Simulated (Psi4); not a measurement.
**AgF (SMILES [F][Ag]) at revPBE/def2-TZVP (core potential)**

Aim: the vertical singlet–triplet gap of AgF at revPBE/def2-TZVP (core potential), from 2 runs. 

Program for the calculation: Psi4 1.11.

**1. The system as given**

AgF: 2 atoms, total charge 0, spin state singlet. SMILES: `[F][Ag]`. The shape is that of a PBE0-D4/def2-TZVP optimisation.

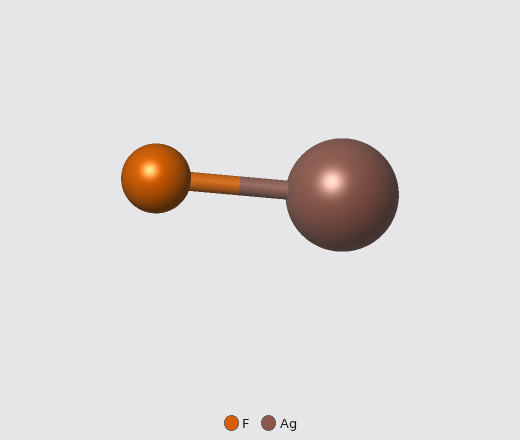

The structure, seen from a chosen angle (fluorine orange, silver brown).

**2. Energy and forces at revPBE/def2-TZVP (core potential)**

input.in

```
memory 1600 MB

molecule m {
  0 1
  F      1.62516447    -0.63173544     0.80426744
  Ag    -1.56941755     0.51797393    -0.79651956
  units au
  symmetry c1
  no_reorient
  no_com
}

set puream true
set e_convergence 1e-09
set d_convergence 1e-08
set scf_type pk
set dft_radial_points 99
set dft_spherical_points 590

e, wfn = gradient("revpbe/def2-TZVP", return_wfn=True)
oeprop(wfn, "MULLIKEN_CHARGES", "LOWDIN_CHARGES", "MAYER_INDICES", title="REVPBE")
print_variables()
```

Started as:

```bash
psi4 -i input.in -o input.out -n 1
```

input.out:

```text
[...]
    !!!  WARNING: ECP capability is in beta. Please check occupations closely.  !!!
[...]
  Running in c1 symmetry.
[...]
  Nuclear repulsion =   45.555955623270691
[...]
  Multiplicity = 1
[...]
  Nalpha       = 14
  Nbeta        = 14
[...]
    Number of basis functions: 71
[...]
   @RKS iter   1:  -246.71833507350451   -3.10851e-01   9.54480e-03 ADIIS/DIIS
[...]
   @RKS iter  12:  -246.89005598114392   -8.35598e-12   2.60420e-09 DIIS
[...]
    Orbital Energies [Eh]
    ---------------------
    Doubly Occupied:
       1A    -24.160822     2A     -3.594271     3A     -2.227445
       4A     -2.223553     5A     -2.223553     6A     -0.945648
       7A     -0.347323     8A     -0.314666     9A     -0.314666
      10A     -0.297468    11A     -0.297468    12A     -0.240667
      13A     -0.235483    14A     -0.235483
[...]
  @RKS Final Energy:  -246.89005598114392
   => Energetics <=
    Nuclear Repulsion Energy =             45.5559556232706910
    One-Electron Energy =                -492.1122998083942548
    Two-Electron Energy =                 224.3004522007526305
    DFT Exchange-Correlation Energy =     -24.6341639967729833
    Empirical Dispersion Energy =           0.0000000000000000
    VV10 Nonlocal Energy =                  0.0000000000000000
    Total Energy =                       -246.8900559811439166
[...]
 Multipole Moments:
 ------------------------------------------------------------------------------------
     Multipole            Electronic (a.u.)      Nuclear  (a.u.)        Total (a.u.)
 ------------------------------------------------------------------------------------
 L = 1.  Multiply by 2.5417464519 to convert [e a0] to [Debye]
 Dipole X            :         13.4727995          -15.1924532           -1.7196537
 Dipole Y            :         -3.5369935            4.1558857            0.6188923
 Dipole Z            :          7.0337558           -7.8954647           -0.8617089
 Magnitude           :                                                    2.0205887
[...]
  -Total Gradient:
     Atom            X                  Y                   Z
    ------   -----------------  -----------------  -----------------
       1       -0.005282738972     0.001901223280    -0.002647149215
       2        0.005274333096    -0.001898198060     0.002642937077
[...]
  Mulliken Charges: (a.u.)
   Center  Symbol    Alpha    Beta     Spin     Total
       1     F     4.76672  4.76672  0.00000 -0.53345
       2    AG     9.23328  9.23328  0.00000  0.53345
   Total alpha = 14.00000, Total beta = 14.00000, Total charge = -0.00000
  Lowdin Charges: (a.u.)
   Center  Symbol    Alpha    Beta     Spin     Total
       1     F     4.70188  4.70188  0.00000 -0.40375
       2    AG     9.29812  9.29812  0.00000  0.40375
  Total alpha = 14.00000, Total beta = 14.00000, Total charge = -0.00000
[...]
```

Run time: 8.7 s. Hardware: 1 thread of AMD EPYC 7R43 (Zen 3), shared host; peak memory 0.44 GiB.

**3. The triplet: a single-point energy at U-revPBE/def2-TZVP (core potential)**

job.py

```python
import psi4

psi4.set_memory(1600000000)
psi4.set_num_threads(1)
psi4.set_output_file('psi4.out', False)

m = psi4.geometry("""
0 3
F      1.62516447    -0.63173544     0.80426744
Ag    -1.56941755     0.51797393    -0.79651956
units bohr
symmetry c1
""")

psi4.set_options({
    'basis': 'def2-TZVP',
    'reference': 'uks',
    'puream': True,
    'e_convergence': 1e-09,
    'd_convergence': 1e-08,
    'scf_type': 'pk',
    'dft_radial_points': 99,
    'dft_spherical_points': 590,
    'maxiter': 100,
})

e, wfn = psi4.energy('revpbe', molecule=m, return_wfn=True)
psi4.oeprop(wfn, 'WIBERG_LOWDIN_INDICES', 'DIPOLE', 'MAYER_INDICES', title='REVPBE')
print('E =', round(e, 9))
```

Started as:

```bash
python job.py
```

psi4.out:

```text
[...]
    !!!  WARNING: ECP capability is in beta. Please check occupations closely.  !!!
[...]
  Running in c1 symmetry.
[...]
  Nuclear repulsion =   45.555955623270691
[...]
  Multiplicity = 3
[...]
  Nalpha       = 15
  Nbeta        = 13
[...]
    Number of basis functions: 71
[...]
   @UKS iter   1:  -246.55094853339196   -1.45590e-01   1.11976e-02 DIIS/ADIIS
[...]
   @UKS iter  14:  -246.79915693743726   -2.89901e-12   6.75821e-09 DIIS
[...]
   @S^2 Observed:                2.002392815E+00
[...]
    Orbital Energies [Eh]
    ---------------------
    Alpha Occupied:
       1A    -24.252413     2A     -3.673263     3A     -2.320341
       4A     -2.291995     5A     -2.291995     6A     -1.040396
       7A     -0.445084     8A     -0.382256     9A     -0.382256
      10A     -0.358776    11A     -0.358776    12A     -0.331758
      13A     -0.311641    14A     -0.311641    15A     -0.183766
    Alpha Virtual:
      16A     -0.042990    17A     -0.042990    18A      0.000912
      19A      0.058384    20A      0.143319    21A      0.143319
      22A      0.190690    23A      0.337652    24A      0.337652
      25A      0.364571    26A      0.364571    27A      0.390900
[...]
  @UKS Final Energy:  -246.79915693743726
   => Energetics <=
    Nuclear Repulsion Energy =             45.5559556232706910
    One-Electron Energy =                -490.2240704530153721
    Two-Electron Energy =                 222.3846230129846049
    DFT Exchange-Correlation Energy =     -24.5156651206771556
    Empirical Dispersion Energy =           0.0000000000000000
    VV10 Nonlocal Energy =                  0.0000000000000000
    Total Energy =                       -246.7991569374372602
[...]
 Multipole Moments:
 ------------------------------------------------------------------------------------
     Multipole            Electronic (a.u.)      Nuclear  (a.u.)        Total (a.u.)
 ------------------------------------------------------------------------------------
 L = 1.  Multiply by 2.5417464519 to convert [e a0] to [Debye]
 Dipole X            :          0.0000002           -0.0000000            0.0000002
 Dipole Y            :          0.0000000            0.0000000            0.0000000
 Dipole Z            :        -18.4704301           17.9231738           -0.5472563
 Magnitude           :                                                    0.5472563
[...]
```

The script printed:

```text
E = -246.799156937
```

Run time: 9.3 s. Hardware: 1 thread of AMD EPYC 7R43 (Zen 3), shared host; peak memory 0.44 GiB.

**4. Outcome**

At revPBE/def2-TZVP (core potential):

| quantity | value |
| --- | --- |
| singlet: total energy | -246.89006 Eh |
| singlet: dipole moment | 5.14 D |
| singlet: HOMO energy | -6.41 eV |
| singlet: LUMO energy | -4.06 eV |
| singlet: HOMO–LUMO gap | 2.34 eV |
| singlet: largest force on an atom | 0.319 eV/Å |
| triplet: total energy | -246.79916 Eh |
| triplet: dipole moment | 1.39 D |
| triplet: HOMO energy (highest over α and β) | -5.00 eV |
| triplet: ⟨S²⟩ | 2.002 |
| vertical energy of the triplet above the singlet | 2.473 eV |

In words: At this shape the triplet lies 2.47 eV (57 kcal/mol) above the singlet. The largest force (singlet) is 0.32 eV/Å: the shape isn't a stationary point for this species at this level.
